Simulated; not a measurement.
## Band gap of SnS2 (1T monolayer) from density functionals to GW

Aim: the gap of SnS2 (1T monolayer) at several levels of theory on one structure, with the time that each takes.

Main program and level: unnamed code; density functionals, hybrids and G0W0, plane waves, PAW.

## Step 1: Set-up

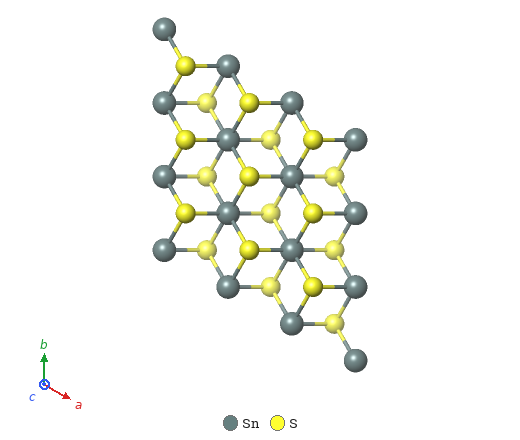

The starting structure, seen from above (tin teal, sulfur yellow). 3×3×1 cells are drawn. Some periodic images of atoms are drawn too.

The cell holds 3 atoms: 1 Sn and 2 S. Cell: a = 3.620 Å, b = 3.620 Å, c = 29.100 Å, α = 90.0°, β = 90.0°, γ = 120.0°. Vacuum lies along c.

The structure was relaxed with PBEsol-D3(BJ). The runs that relaxed it are not among those shown. The Coulomb interaction is cut off across the vacuum.

## Step 2: PBEsol on the 6×6×1 mesh

Levels along a band path, at the cheap level, show where the edges lie and whether the meshes to come will hold them.

This step: DFT, PBEsol, plane waves, PAW; PAW set soft_1.

input.yaml reads:

```yaml
crystal:
  lattice:
    - [3.6201375168, 0.0, 0.0]
    - [-1.8100687584, 3.1351310548, 0.0]
    - [0.0, 0.0, 29.1]
  atoms:
    - { symbol: Sn, position: [0.0, 0.0, 0.5] }
    - { symbol: S, position: [0.3333333333, 0.6666666667, 0.5508457776] }
    - { symbol: S, position: [0.6666666667, 0.3333333333, 0.4491542224] }
  periodic: [true, true, false]
kpoints:
  mp_grid: { grid: [6, 6, 1] }
  band_path:
    path:
      - [0, 0, 0]
      - [0.5, 0, 0]
      - [0.3333333333333, 0.3333333333333, 0]
      - [0, 0, 0]
    npoints: 10
hamiltonian:
  xc: pbesol
  pseudopotentials: { kind: paw, paw: { folder: soft_1 }, xc_functional: pbe }
scf:
  occupations: { method: fermi_dirac, width: 0.02 }
  n_extra_bands: 5
output:
  eigenvalues: true
  write_density: true
  write_potential: true
  elf: true
  volumetric_format: npy
```

Run with:

```bash
dft run input.yaml --threads 8 --pin off --max-ram 17510MiB --backend cpu --events-out ev --progress --plain --runs-dir out
```

Numbers of over 12 decimals in the logs are rounded to 6 here.

Output:

```text
scf.n_extra_bands = 5 over 13 filled bands (N_el = 26.0): the run solves 18 bands
Engine: dft, x86_64-unknown-linux-gnu
Pseudopotentials: kind: paw
Pseudopotential: Sn, paw, valence charge 14, recommended cutoff 420 eV (normal), soft_1/Sn.paw
Pseudopotential: S, paw, valence charge 6, recommended cutoff 420 eV (normal), soft_1/S.paw
Functional definition: PBEsol
  exchange = pbesol_x
  correlation = pbesol_c
Crystal: 3 atoms, lattice volume = 330.274 Å³
Basis set: ecut = 420 eV, 6337 PW (Γ)
Bands: 18, of which v1, the nominal top of the filled ones, is band 13 counted from 1 (12 counted from 0)
Symmetry: 12 space group operations
Space group: P-3m1 (ITA 164), of the structure as read, at distance tolerance 6.9e-5 Å
k-points: 7 of 36
Non-local potential: Sn, projectors of the file, l = 0: 2, l = 1: 2, l = 2: 2, l = 3: 1
Non-local potential: S, projectors of the file, l = 0: 2, l = 1: 2, l = 2: 1
PAW form: soft (Blöchl's): semilocal exchange-correlation on the pseudo side does not see the compensation charge
PAW frozen core: Sn, regenerated for the run's functional, and the local potential with it (the file was generated under x = pbe(κ = 0.804, μ = 0.219515), c = pbe(β = 0.066725))
PAW frozen core: S, regenerated for the run's functional, and the local potential with it (the file was generated under x = pbe(κ = 0.804, μ = 0.219515), c = pbe(β = 0.066725))
PAW one-centre angular grid: Sn, 590 points (default); XC on 64 Gauss nodes
PAW one-centre angular grid: S, 110 points (default); XC on 64 Gauss nodes
Initial density: superposition of atomic densities (neutral atoms: chi_scale 0, normalization atom)
Initial wavefunctions: pseudopotential atomic-orbital guess
Functional: x = pbesol(κ = 0.804, μ = 0.123457), c = pbesol(β = 0.046)
SCF iter   1: F=—  HF=-7721.338473 eV  |F-HF|=—  |Δ(HF+E_count)|=         —  Δρ=1.76e-2  dr2=1.54e0  ethr=3.10e-3  ⟨swp⟩=17.9  Hψ=1382  notcnv=0
preconditioner: auto → none  [insulator: Δε(μ)=1.998 eV  Ē_g=16.061 eV  σ=0.020 eV  W_gap=1.00  n_scr=16 (ndim 8)  ℏωp=10.4 eV  f_vac=0.760  D(μ)=0.00/eV (n_scr^D=0)  ε∞_Penn≈1.4]
SCF iter   2: F=—  HF=-7720.943517 eV  |F-HF|=—  |Δ(HF+E_count)|=   3.95e-1  Δρ=8.18e-3  dr2=3.38e-1  ethr=3.10e-3  ⟨swp⟩=4.9  Hψ=404  notcnv=0  defer=7
SCF iter   3: F=—  HF=-7720.875679 eV  |F-HF|=—  |Δ(HF+E_count)|=   6.78e-2  Δρ=4.14e-3  dr2=6.45e-2  ethr=1.30e-3  ⟨swp⟩=4.4  Hψ=290  notcnv=0  defer=7
SCF iter   4: F=—  HF=-7720.865372 eV  |F-HF|=—  |Δ(HF+E_count)|=   1.03e-2  Δρ=1.81e-3  dr2=7.29e-3  ethr=2.48e-4  ⟨swp⟩=3.4  Hψ=259  notcnv=0  defer=7
SCF iter   5: F=—  HF=-7720.864519 eV  |F-HF|=—  |Δ(HF+E_count)|=   8.53e-4  Δρ=3.59e-4  dr2=3.13e-4  ethr=2.80e-5  ⟨swp⟩=3.4  Hψ=233  notcnv=0  defer=7
SCF iter   6: F=—  HF=-7720.864554 eV  |F-HF|=—  |Δ(HF+E_count)|=   3.47e-5  Δρ=5.01e-5  dr2=5.77e-6  ethr=1.20e-6  ⟨swp⟩=3.4  Hψ=273  notcnv=0  defer=7
SCF iter   7: F=—  HF=-7720.864537 eV  |F-HF|=—  |Δ(HF+E_count)|=   1.70e-5  Δρ=2.63e-5  dr2=2.97e-6  ethr=2.22e-8  ⟨swp⟩=3.1  Hψ=276  notcnv=0  defer=7
SCF iter   8: F=—  HF=-7720.864535 eV  |F-HF|=—  |Δ(HF+E_count)|=   1.32e-6  Δρ=9.06e-6  dr2=3.48e-7  ethr=1.14e-8  ⟨swp⟩=2.3  Hψ=207  notcnv=0  defer=7
SCF iter   9: F=-7720.864535 eV  HF=-7720.864535 eV  |F-HF|=1.63e-8  |Δ(HF+E_count)|=   1.79e-7  Δρ=1.92e-6  dr2=1.61e-8  ethr=3.85e-10  ⟨swp⟩=16.1  Hψ=646  notcnv=0
SCF 1 converged in 9 iterations: F = -7720.864535 eV  dr2 = 1.61e-8
[...]
NSCF: frozen V_eff on 31 k-points
WARN: The output density's exchange-correlation potential varies sharply where the density is thin. Do not read a vacuum level from v_tot or v_xc, or from such a field of the output density. On a cell that repeats whose density bears no net charge and no dipole along the vacuum's axis use v_es (v_loc + v_h of the components); under efield.dipole_correction with no amplitude use v_es + v_field, which holds any externa [...]
SCF converged after 9 iterations
Free energy (F): -7720.864535 eV
Harris-Foulkes:  -7720.864535 eV  (|F-HF|=1.63e-8)
Internal energy: -7720.864535 eV  (E = F + TS)
E sigma→0 (E₀):  -7720.864535 eV
Fermi energy:    -5.936681 eV
--- Per-component energies (eV) ---
  E_band       = -458.901294
  E_kinetic    = 379.859030
  E_local      = -33468.710808  (includes V_loc(G=0)·N_el)
  E_nonlocal   = 216.845280
  E_hartree    = 16502.056762
  E_xc         = -299.795607
  E_vxc        = -244.504798  (∫ρ·V_xc dr)
  E_paw        = -5483.048911  (= ΣΔE_a)
  E_vpaw       = -346.513299  (= ΣTr[D̂ρ^β])
  E_aug_tail   = 0.000294  (compensation charges beyond the density's cutoff)
  E_ewald      = 14431.520687
  E_core_change = 0.408738  (= ΣΔE_core)
  E_smearing   = -0.000000  (= −TS)
  E_closure    = -0.000000  (closes the sum)
  Σ components = -7720.864535   (vs F -7720.864535, Δ=0.00e0)
--- Band table (eV; the first three rows and the last of 7) ---
  k-point 0: bands = [... 9 lower, -7.1864, -7.1864, -6.7829, -6.7829, -4.1605, -2.9112, -1.2524, -1.2524, ... 1 higher]
  k-point 1: bands = [... 9 lower, -7.8648, -7.8482, -7.5471, -6.7069, -3.6555, -2.0310, -1.0436 (-1.0436°), -0.6431, ... 1 higher]
  k-point 2: bands = [... 9 lower, -8.8804, -8.6910, -7.3170, -6.8840, -4.6395, -1.8211, -0.6283, -0.0755, ... 1 higher]
  k-point 6: bands = [... 9 lower, -10.4410, -10.0361, -7.4506, -7.4506, -4.0335, -0.6595, -0.6595, 0.9099, ... 1 higher]
  ° read free of the cell's end (the report's vacuum.weakly_bound_levels)
```

It took 1.2 s on 8 threads of AMD EPYC 7B13 (Zen 3), shared host; peak memory 0.62 GiB; 7.2 s of CPU time.

This step gave:

```yaml
filled_bands: 13
gap: 1.520 eV
valence_top_at: k = (0.150, 0.000, 0.000)
conduction_bottom_at: M
least_direct_gap: 1.812 eV
cell_height: 29.10 Å
thickness_between_outer_atoms: 2.959 Å
ionisation_potential_top_face: 6.700 eV
electron_affinity_top_face: 5.180 eV
```

The gap is indirect, with the least direct gap 0.29 eV higher.

## Step 3: PBEsol+SOC on the 6×6×1 mesh

Spin-orbit coupling can split or shift the edges; a non-collinear run measures by how much.

This step: DFT, PBEsol with spin-orbit coupling, plane waves, PAW; PAW set soft_1.

input.yaml reads:

```yaml
crystal:
  lattice:
    - [3.6201375168, 0.0, 0.0]
    - [-1.8100687584, 3.1351310548, 0.0]
    - [0.0, 0.0, 29.1]
  atoms:
    - { symbol: Sn, position: [0.0, 0.0, 0.5] }
    - { symbol: S, position: [0.3333333333, 0.6666666667, 0.5508457776] }
    - { symbol: S, position: [0.6666666667, 0.3333333333, 0.4491542224] }
  periodic: [true, true, false]
kpoints:
  mp_grid: { grid: [6, 6, 1] }
  band_path:
    path:
      - [0.0, 0.0, 0.0]
      - [0.5, 0.0, 0.0]
      - [0.3333333333, 0.3333333333, 0.0]
      - [0.15, 0.0, 0.0]
    npoints: 1
hamiltonian:
  xc: pbesol
  pseudopotentials: { kind: paw_fr, paw: { folder: soft_1 }, xc_functional: pbe }
scf:
  occupations: { method: fixed }
  n_extra_bands: 10
magnetization:
  noncollinear: true
  spin_orbit: true
output:
  eigenvalues: true
```

Output:

```text
[...]
non-collinear run that drives no moment, with spin-orbit: no starting moment large enough to seed its density (crystal.atoms[].spin), no starting occupations that ask for one, no magnetisation constraint and no magnetic field, so the semilocal B_xc is pinned to zero
Crystal: 3 atoms, lattice volume = 330.274 Å³
Basis set: ecut = 420 eV, 6337 PW (Γ)
Bands: 36, of which v1, the nominal top of the filled ones, is band 26 counted from 1 (25 counted from 0)
Symmetry: 12 space group operations + 12 with time reversal
[...]
k-points: 7 of 36
Projection manifold: j_resolved (fully-relativistic pseudo-atomic orbitals)
[...]
SCF iter   1: F=—  HF=-7723.432589 eV  |F-HF|=—  |Δ(HF+E_count)|=         —  Δρ=1.74e-2  dr2=1.48e0  dr2_m=0.00e0 (ungated)  ethr=3.10e-3  |M|=0.00e0 ∫|m|=0.00e0 μB  |m|>n=0.0e0 m-floor=0.0e0 τ_xc=0.0e0  β_m=0.30  ⟨swp⟩=8.4  Hψ=759  notcnv=0  defer=40
[...]
Magnetization: |M| = 0.0000 μB,  M = (+0.0000, +0.0000, +0.0000) μB
Absolute magnetization: 0.0000 μB (∫|m|)
  site 0: m = (+0.0000, +0.0000, +0.0000) μB, |m| = 0.0000 μB  (R = 1.06 Å)
  site 1: m = (+0.0000, +0.0000, +0.0000) μB, |m| = 0.0000 μB  (R = 1.06 Å)
  site 2: m = (+0.0000, +0.0000, +0.0000) μB, |m| = 0.0000 μB  (R = 1.06 Å)
Free energy (F): -7722.961753 eV
[...]
Internal energy: -7722.961753 eV  (E = F + TS)
E sigma→0 (E₀):  -7722.961753 eV
Fermi energy:    -6.704240 eV
[...]
--- Band table (eV; the first three rows and the last of 7) ---
  k-point 0: bands = [... 22 lower, -6.8037, -6.8037, -6.7579, -6.7579, -4.1546, -4.1546, -2.9474, -2.9474, ... 6 higher]
  k-point 1: bands = [... 22 lower, -7.5407, -7.5407, -6.7042, -6.7042, -3.6532, -3.6532, -2.0710, -2.0710, ... 6 higher]
  k-point 2: bands = [... 22 lower, -7.3165, -7.3165, -6.8810, -6.8810, -4.6358, -4.6358, -1.8400, -1.8400, ... 6 higher]
  k-point 6: bands = [... 22 lower, -7.4540, -7.4540, -7.4445, -7.4445, -4.0286, -4.0286, -0.7730, -0.7730, ... 6 higher]
  ° read free of the cell's end (the report's vacuum.weakly_bound_levels)
[key lines of the parts left out:]
SCF converged after 9 iterations
```

The job ended after 3.9 s (8 threads; peak memory 1.4 GiB).

This step gave:

* gap: 1.523 eV
* valence top at: k = (0.150, 0.000, 0.000)
* conduction bottom at: M
* least direct gap: 1.815 eV
* cell height: 29.10 Å
* thickness between outer atoms: 2.959 Å
* ionisation potential (top face): 6.698 eV
* electron affinity (top face): 5.174 eV

The gap is that of PBEsol.

## Step 4: HSE06 on the 6×6×1 mesh

HSE06 mixes in a quarter of exact exchange at short range. Exchange couples all pairs of k points, which makes a full band path dear, so levels are read on the mesh and at chosen points.

This step: DFT, HSE06, plane waves, PAW; PAW set soft_1.

input.yaml, as its differences from that of step 3:

```diff
@@ -20,10 +20,7 @@
 hamiltonian:
-  xc: pbesol
-  pseudopotentials: { kind: paw_fr, paw: { folder: soft_1 }, xc_functional: pbe }
+  xc: hse06
+  pseudopotentials: { kind: paw, paw: { folder: soft_1 } }
 scf:
   occupations: { method: fixed }
-  n_extra_bands: 10
-magnetization:
-  noncollinear: true
-  spin_orbit: true
+  n_extra_bands: 5
 output:
```

Output:

```text
[...]
davidson cushion auto → on  (no smearing: the cushion is to keep the highest requested band from converging to the state above it; pin scf.eigensolver.cushion to override)
Crystal: 3 atoms, lattice volume = 330.274 Å³
Basis set: ecut = 420 eV, 6337 PW (Γ)
Bands: 18, of which v1, the nominal top of the filled ones, is band 13 counted from 1 (12 counted from 0)
Symmetry: 12 space group operations
[...]
k-points: 7 of 36
[...]
k-point 0: bands = [... 9 lower, -7.8659, -7.8659, -7.4139, -7.4139, -3.7744, -2.4563, -0.7066, -0.7066, ... 1 higher]
  k-point 1: bands = [... 9 lower, -8.5904, -8.5394, -8.2895, -7.3310, -3.2565, -1.5636, -0.5772, -0.0462, ... 1 higher]
  k-point 2: bands = [... 9 lower, -9.7052, -9.4831, -8.0496, -7.5229, -4.3069, -1.3358, -0.1821, 0.5655, ... 1 higher]
  k-point 6: bands = [... 9 lower, -11.3765, -10.9252, -8.1662, -8.1662, -3.6586, -0.1241, -0.1241, 1.6371, ... 1 higher]
  the weakly bound empty levels are not read free of the cell's end (exact_exchange)
[key lines of the parts left out:]
Free energy (F): -7834.754532 eV
Fermi energy:    -7.331019 eV
```

The job ended after 26 s (8 threads; peak memory 4 GiB).

Numbers from this step:

| Property | Result |
| --- | --- |
| gap | 2.436 eV |
| valence top at | k = (0.150, 0.000, 0.000) |
| conduction bottom at | M |
| least direct gap | 2.755 eV |
| ionisation potential (top face) | 7.324 eV |
| electron affinity (top face) | 4.888 eV |

The gap stands +0.92 eV against PBEsol.

## Step 5: G0W0@PBEsol, 6×6×1 mesh, 487 empty bands, screening to 75 eV, PAW set soft_1 files

G0W0 replaces the xc potential by the self-energy, built once from these orbitals. Only a window of levels is corrected, while the sums run over the empty bands that the input names. This step takes PAW set soft_1 files.

This step: G0W0 on PBEsol, plane waves, PAW; PAW set soft_1.

input.yaml reads:

```yaml
crystal:
  lattice:
    - [3.6201375168, 0.0, 0.0]
    - [-1.8100687584, 3.1351310548, 0.0]
    - [0.0, 0.0, 29.1]
  atoms:
    - { symbol: Sn, position: [0.0, 0.0, 0.5] }
    - { symbol: S, position: [0.3333333333, 0.6666666667, 0.5508457776] }
    - { symbol: S, position: [0.6666666667, 0.3333333333, 0.4491542224] }
  periodic: [true, true, false]
kpoints:
  mp_grid: { grid: [6, 6, 1] }
hamiltonian:
  xc: pbesol
  pseudopotentials: { kind: paw, paw: { folder: soft_1 }, xc_functional: pbe }
scf:
  occupations: { method: fixed }
  convergence: { dr2_threshold: 1.0e-10 }
gw:
  n_empty_bands: 487
  ecut_chi: 75.0
  qp_bands: [v2, c2]
  qp_kpoints: band_edges
  screening: { model: contour_deformation }
```

Output:

```text
[...]
Crystal: 3 atoms, lattice volume = 330.274 Å³
Basis set: ecut = 420 eV, 6337 PW (Γ)
Bands: 17, of which v1, the nominal top of the filled ones, is band 13 counted from 1 (12 counted from 0)
Symmetry: 12 space group operations
[...]
k-points: 7 of 36
[...]
1    15     -2.0311    -7.9494    -3.8364   -12.5725  0.7771    -1.2320    -1.2443  root
[...]
6    12     -7.4506   -17.7430     2.2448   -14.8187  0.7206    -8.1455    -8.1301  root
     6    13     -7.4506   -17.7430     2.2448   -14.8187  0.7206    -8.1455    -8.1301  root
     6    14     -4.0336   -11.0392    -3.3071   -15.2264  0.7529    -3.1352    -3.1535  root
     6    15     -0.6596    -7.8214    -4.1077   -12.7814  0.7731     0.2182     0.1928  root
[key lines of the parts left out:]
SCF converged after 11 iterations
Free energy (F): -7720.864535 eV
Fermi energy:    -6.706949 eV
```

Run time: 62 s. Hardware: 8 threads; peak memory 4.6 GiB; 7.4 min of CPU time.

Numbers from this step:

* bands summed: 500
* plane waves in the screening matrix: 515
* G0W0 gap on the mesh: 2.887 eV
* k of the valence top: 0, 0.1667, 0
* k of the conduction bottom: 0, -0.5, 0
* starting gap on the mesh: 1.526 eV
* least direct G0W0 gap on the computed points: 3.205 eV

The gap on the mesh goes from 1.53 eV to 2.89 eV, a correction of +1.36 eV. Between the two edge states, bare exchange in place of the xc potential would open the gap by 6.11 eV, and correlation takes back 4.75 eV.

## Step 6: All levels together

Times are wall times on 8 threads of AMD EPYC 7B13 (Zen 3), shared host, good to a factor of about two. G0W0 rows are gaps on the mesh, lowered by the amount that the mesh misses the start's edges, a rough step that assumes the same correction there, and left as they are where G0W0 moved an edge. Each GW time includes its own self-consistent start, and the row with a band path holds that path's cost.

```csv
level,mesh,"empty bands, cutoff",gap (eV),least direct gap (eV),time
PBEsol,6×6×1,-,1.52,1.81,1.2 s
PBEsol+SOC,6×6×1,-,1.52,1.81,3.9 s
HSE06,6×6×1,-,2.44,2.75,26 s
G0W0@PBEsol,6×6×1,"487, 75 eV",2.88,-,62 s
```

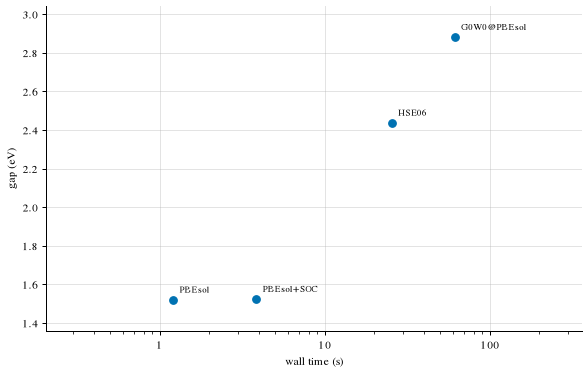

Gap against wall time for each level.

## Step 7: Outcome

* PBEsol: 1.52 eV
* PBEsol+SOC: 1.52 eV
* HSE06: 2.44 eV
* G0W0@PBEsol: 2.88 eV (500 bands)
* how G0W0 is read: gap on the mesh, lowered by the amount that the mesh misses the start's edges, a rough step that assumes the same correction there
* known limits: not at the basis limit; coarse mesh for a sheet; no spin-orbit coupling

In words: No functional comes within 0.25 eV of G0W0@PBEsol. Of the functionals, HSE06 lies nearest G0W0@PBEsol (−0.44 eV), at 0.41 times its time. Spin-orbit coupling changes the PBEsol gap by +0.003 eV; only rows marked SOC hold it. Bands and cutoff are finite, so the gap is not at the basis limit. The miss can reach some tenths of an eV and take either sign; the mesh is an error of its own. The mesh in the plane is coarse for a sheet; gap and any exciton binding can still move on denser ones.

[Paths, hosts, dates, memory and timing lines, banners, echoed tables and standing remarks are left out of the program output.]

[Logs are printed without paths, hosts, clocks, repeated set-up lines and the standing remarks that a program may print on its own settings, such as how far it seeks lower states.]

[Runs of the session that timed out or met a known fault of the program may be left out.]

[Cells called generated may have been cut or substituted from an entry of the Crystallography Open Database or the Materials Project.]

[Hosts, paths, dates, database ids (printed as entryN), source tags and the programs' standing remarks are cut or masked in the printed files.]
